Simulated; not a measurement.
**BH5O (B(H2O)H3): methods side by side**

BH5O: 7 atoms, total charge 0, spin state singlet. SMILES: `[H]B([H])([H])<-O`. Geometry: relaxed at GFN2-xTB.

```tsv
atom	x (Å)	y (Å)	z (Å)
B	0.0678	-0.1117	-0.6689
O	0.1008	-0.1466	1.0307
H	-0.8361	-0.1426	1.2525
H	0.4863	0.7089	1.2448
H	1.2101	-0.0685	-0.9703
H	-0.5443	0.8763	-0.9302
H	-0.4847	-1.1158	-0.9586
```

Quantity: the energy change with the O2–H4 bond stretched from 0.962 to 1.925 Å, in eV. The values are calculated.

| level | kind | program | value (eV) | less FCI/STO-3G | CPU time (all runs) |
| --- | --- | --- | --- | --- | --- |
| HF/STO-3G (restricted) | Hartree–Fock | unnamed code | 7.37 | +3.35 | 0.1 s |
| SVWN5/STO-3G (restricted) | LDA | unnamed code | 4.70 | +0.68 | 1.1 s |
| PBE/STO-3G (restricted) | GGA | unnamed code | 4.41 | +0.39 | 1.7 s |
| wB97M-V/STO-3G (restricted) | range-separated hybrid | unnamed code | 5.51 | +1.49 | 29 s |
| RPA@PBE/STO-3G (restricted) | RPA | unnamed code | 4.50 | +0.48 | 2.5 s |
| MP2/STO-3G (restricted) | perturbation theory | unnamed code | 5.30 | +1.28 | 0.13 s |
| CCSDTQ/STO-3G (restricted) | coupled cluster or CI | unnamed code | 4.03 | +0.01 | 8 s |
| FCI/STO-3G | exact in the basis | unnamed code | 4.02 | 0.00 | 23 s |

FCI/STO-3G is exact within its basis and frozen core, so for wave-function methods in that basis the difference is their error; functionals converge differently with the basis, so for them it is only a difference. A spin-restricted reference rises too steeply as a bond breaks; here HF/STO-3G, SVWN5/STO-3G, wB97M-V/STO-3G, RPA@PBE/STO-3G, MP2/STO-3G lie well above the multireference or unrestricted value. The first shape isn't each level's own minimum. The values span 4.02 to 7.37 eV. All rows use very small basis sets, so none should be taken for the real molecule's value. Times are those of the runs behind each value, whatever else they computed, on shared processors: orders of magnitude only.

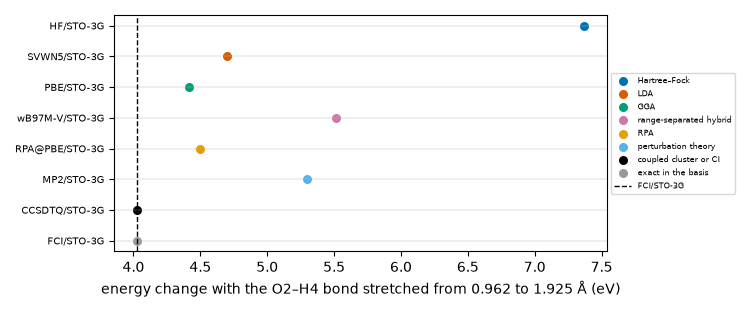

The values of the table, level by level.

Hardware used for the timed runs behind this: one thread of Arm Neoverse V2. The hosts were shared with other jobs. The program was a development build.
